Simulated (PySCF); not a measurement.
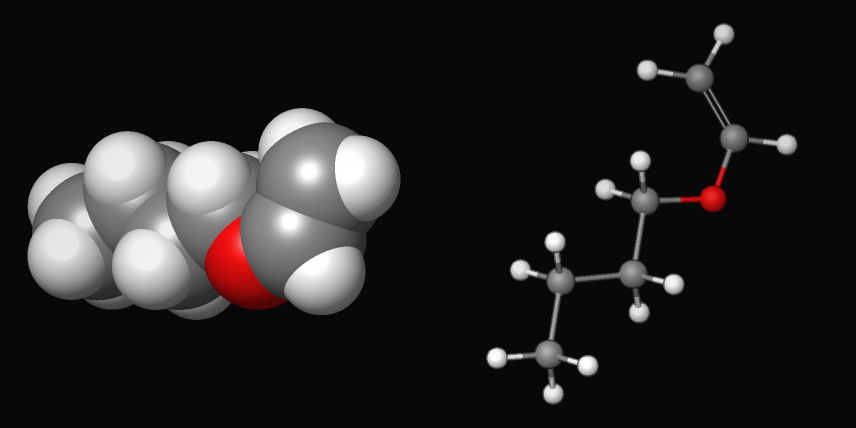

Both panels show the same species. Colours: carbon grey, oxygen red, hydrogen white.

The computed structure is the end point of a GFN2-xTB optimisation. No frequency run is at hand to confirm it as a minimum.

> Give the formula.

C6H12O, 19 atoms: 6 carbon, 12 hydrogen and 1 oxygen.

> What is its SMILES?

C=COCCCC

The parts below concern this one geometry. Atoms keep their numbers from picture to picture.

## Geometry

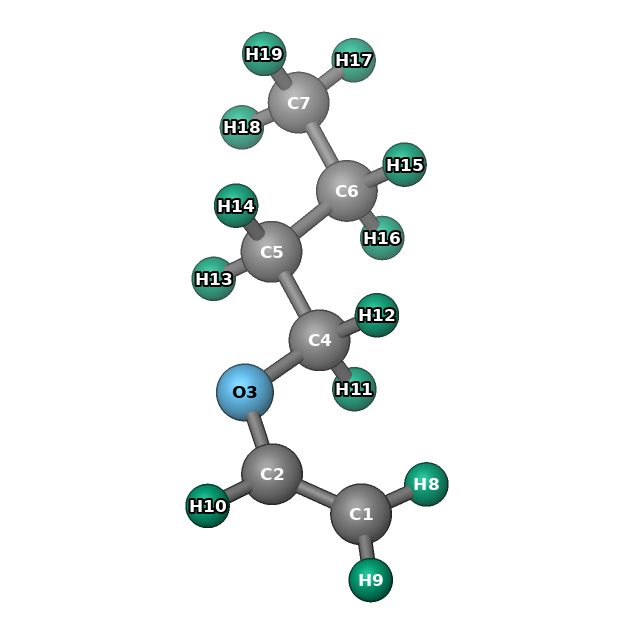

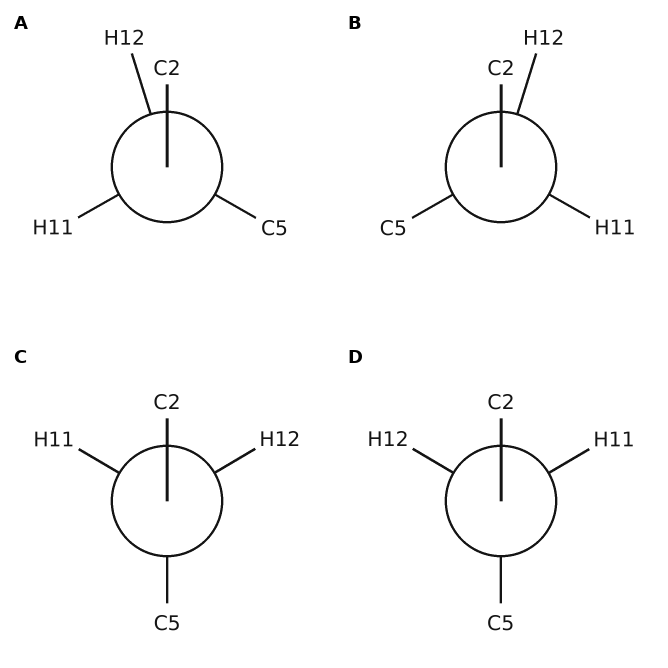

Atoms fade into the background with distance from the viewer. Bonds that would overlap in a projection are set slightly apart. No frequency run is at hand to confirm it as a minimum.

> Which Newman projection shows the view along O3–C4, with O3 in front?

D. The torsion angle C2–O3–C4–C5 is 180°, antiperiplanar (anti).

## Dipole moment

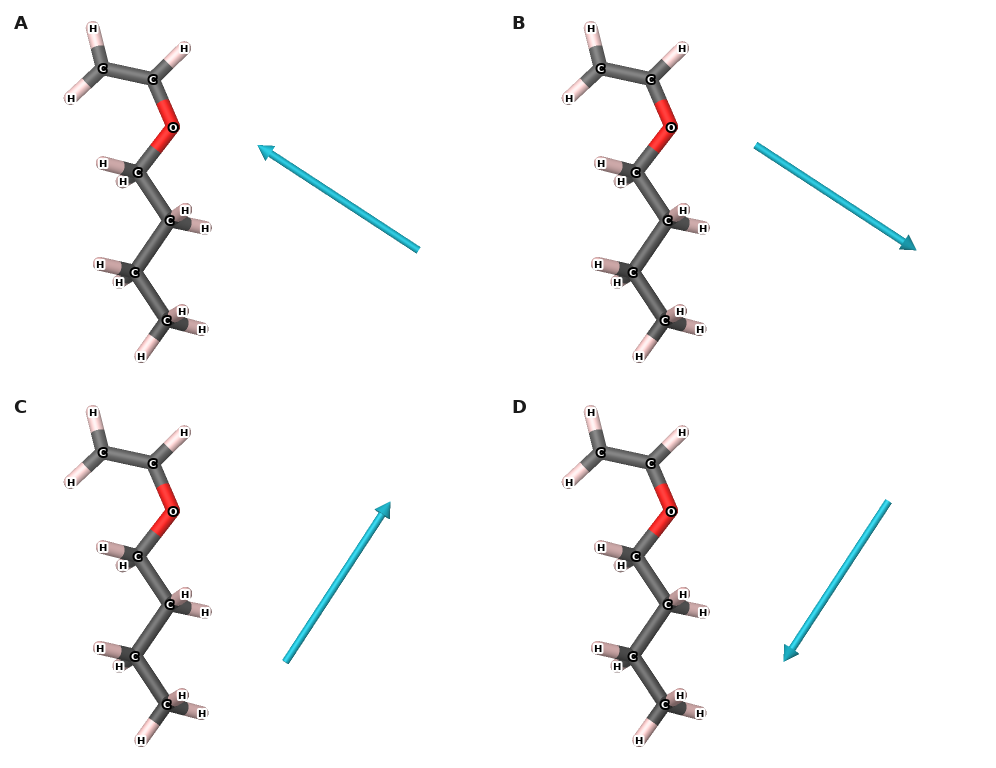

The same molecule four times, each with an arrow. No frequency run is at hand to confirm it as a minimum. Method: B3LYP/def2-SVPD, gas phase (PySCF 2.14.0).

> Which arrow points along the dipole moment, from the negative to the positive end?

D. The dipole moment is 1.12 D.

## Polarisability

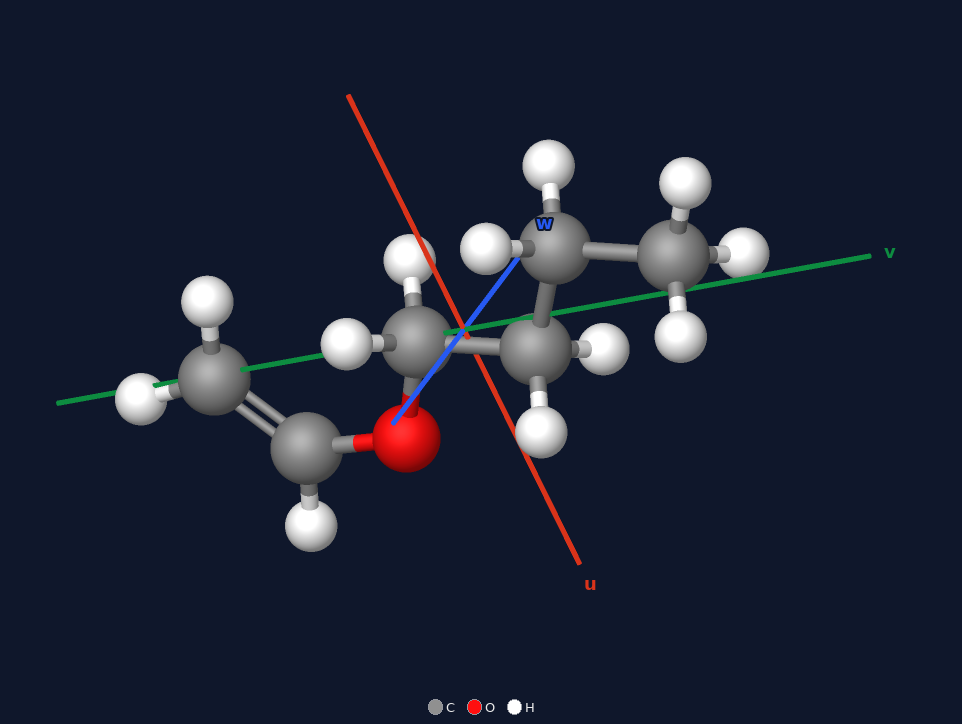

The lines u, v and w are the principal axes of the static dipole polarisability. No frequency run is at hand to confirm it as a minimum. Computed with B3LYP/def2-SVPD (PySCF 2.14.0).

> Along which axis is the molecule most polarisable, and along which least?

Most along v, least along w.

> Give the three principal values.

u 75.8, v 101.7, w 63.9 bohr³; mean 80.5, anisotropy 33.4 bohr³.

## Excitation

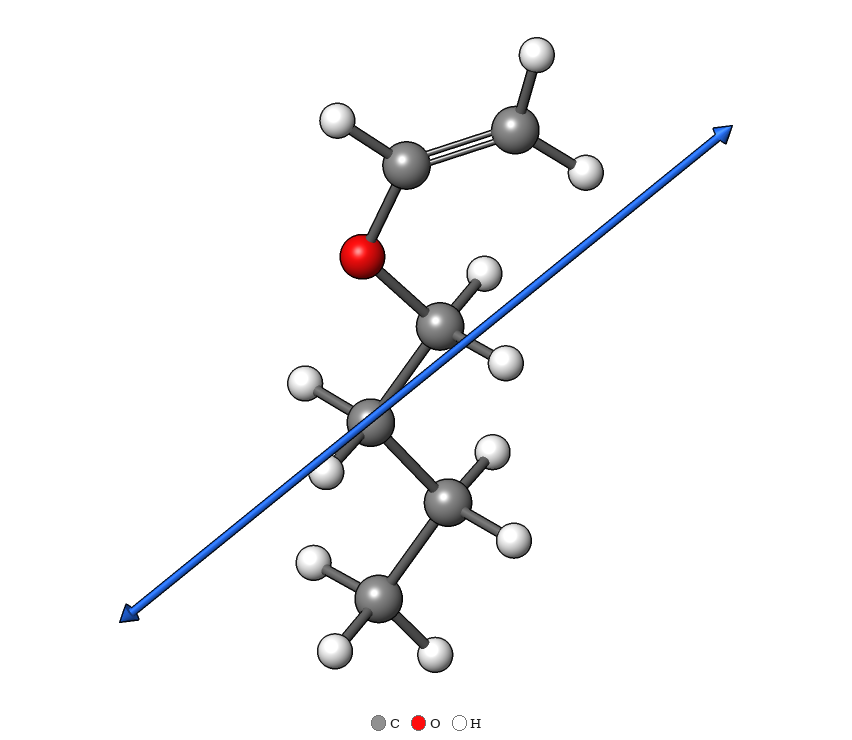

The double arrow shows the direction of the transition dipole to excited singlet state 4 (its length means nothing). No frequency run is at hand to confirm it as a minimum. Properties computed with TDDFT B3LYP/def2-SVPD, vertical, gas phase, core orbitals frozen in the response (PySCF 2.14.0).

> Where does the transition lie, and how strong is it?

7.09 eV (175 nm), oscillator strength 0.32, mainly HOMO → LUMO+1 (weight 0.93); transition dipole 3.47 D.

The TDDFT B3LYP/def2-SVPD run behind this (19 atoms in its input) needed 46 s (wall time) on one thread (processor not recorded).
